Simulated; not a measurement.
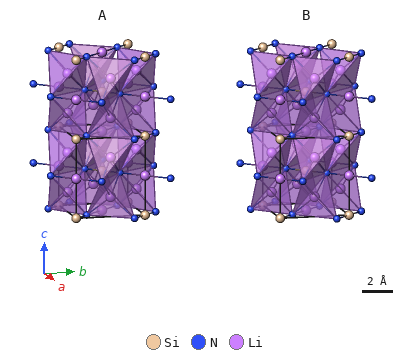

Two geometries of crystalline Li$_{3}$SiN$_{2}$ (a generated structure, set up in P4_2/mnm), drawn at one scale. One is the start of a relaxation, the other its converged end. A polyhedral model of the cell of the calculation, repeated 1 × 1 × 2 with one cell outlined, seen slightly off an axis.

The calculation used DFT, PAW plane waves, r2SCAN. Settings: plane-wave cutoff 500 eV; k-point mesh 6 × 6 × 5; occupations fermi dirac; smearing width 0.1 eV; no spin polarisation; atoms relaxed in a fixed cell; at most 80 steps.

**Which of the two is the end point?**

Structure B is the relaxed one. The start is a swapped structure. Over 4 accepted moves (5 points after the start) the energy falls by 6.647 eV per cell of the calculation. The largest force component goes from 13 to 0.0026 eV/Å. 1 step only repeated the SCF at the same geometry. The largest moves, 0.23 Å, are those of N atoms. Si and Li stay in place. The lattice vectors keep their values. Some distances before and after: N–Si 1.388 → 1.614 Å, Li–N 2.017 → 1.791 Å, Li–N 2.203 → 2.183 Å. Bond angles that change, for instance: Li–N–Li 163.6° → 175.3°, Si–N–Li 98.2° → 92.3°, Li–N–Li 81.8° → 87.7°. The space group stays P4_2/mnm (No. 136). The run took about 6 core-minutes on a shared host.
